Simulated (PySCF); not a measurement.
**C3H11B2NSi (SMILES BNBC1C[SiH2]C1): density, localisation and related maps**

Input

```
{"job": {"kind": "uv", "xc": "CAM-B3LYP", "basis": "def2-SVPD", "nstates": 8, "ntriplets": 3}, "charge": 0, "multiplicity": 1}
B     -3.383560    -0.389212    -0.265511
N     -2.037025    -0.068848    -0.025999
B     -0.892755    -0.889097    -0.164677
C      0.541430    -0.313956     0.169452
C      1.716972    -0.852480    -0.694795
Si     2.481891     0.889892    -0.802979
C      0.769676     1.212284    -0.023519
H     -3.654798    -1.463188    -0.640240
H     -4.209164     0.425034    -0.088859
H     -1.852677     0.875666     0.290899
H     -1.037279    -1.998447    -0.513633
H      0.760062    -0.557114     1.216117
H      1.366562    -1.241714    -1.649472
H      2.288745    -1.644710    -0.216762
H      2.741750     1.447798    -2.130997
H      3.618795     1.136299     0.087864
H      0.053361     1.647478    -0.720734
H      0.719255     1.790634     0.897427
```

Command:

```sh
OMP_NUM_THREADS=1 python probes_run.py task.json out
```

Geometry: GFN2-xTB.

Computed with CAM-B3LYP/def2-SVPD, SCF density, gas phase in PySCF 2.14.0.

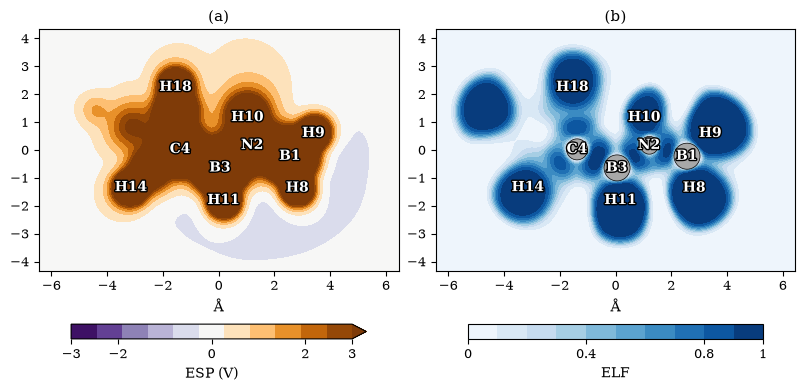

Figure 1. (a) molecular electrostatic potential; (b) electron localisation function on the plane of atoms B1, N2 and H10. Grey discs cover the atomic cores in the ELF map.

### What do the fields say about this system?

- Atoms in the plane: B, N, C and H.
- B–N (1.40 Å): the ELF peaks at about 0.95 between the atoms: a polar covalent bond.
- C–B (1.58 Å): the ELF peaks at about 1 between the atoms, as expected for localised, covalent bonding.
- N–H (1.01 Å): the ELF climbs to about 1 towards the hydrogen, as it does in any bond to H: a covalent bond by its length.
- B–H (1.17 Å): the ELF climbs to about 1 towards the hydrogen: an ordinary covalent bond to hydrogen.
- In this plane, outside the dense part of the molecule, the potential is most negative (−0.5 V) near H11.

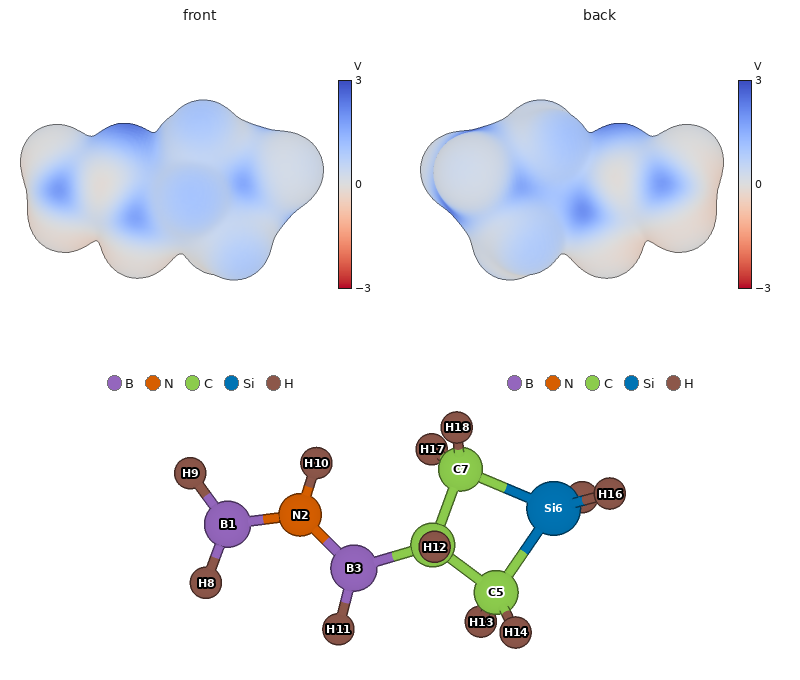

Figure 2. The electrostatic potential painted on the density surface at 0.004 e/bohr³, seen from the front and from behind; the colour scale runs from red (negative) to blue (positive). The bare structure is drawn below in the same view.

### Where is the surface potential most negative and most positive?

The most negative region (about −0.3 V) lies over H8 and H11, the most positive (about +2.2 V) over Si6 and H10.

### What dipole moment does the calculation give?

Its dipole moment is 1.34 D.

Cost: the TDDFT CAM-B3LYP/def2-SVPD run behind this (18 atoms in its input) took 1.7 min (wall time) on one thread of Arm Neoverse N1, with a peak memory of 1 GiB. The host was shared, so the time is rough.
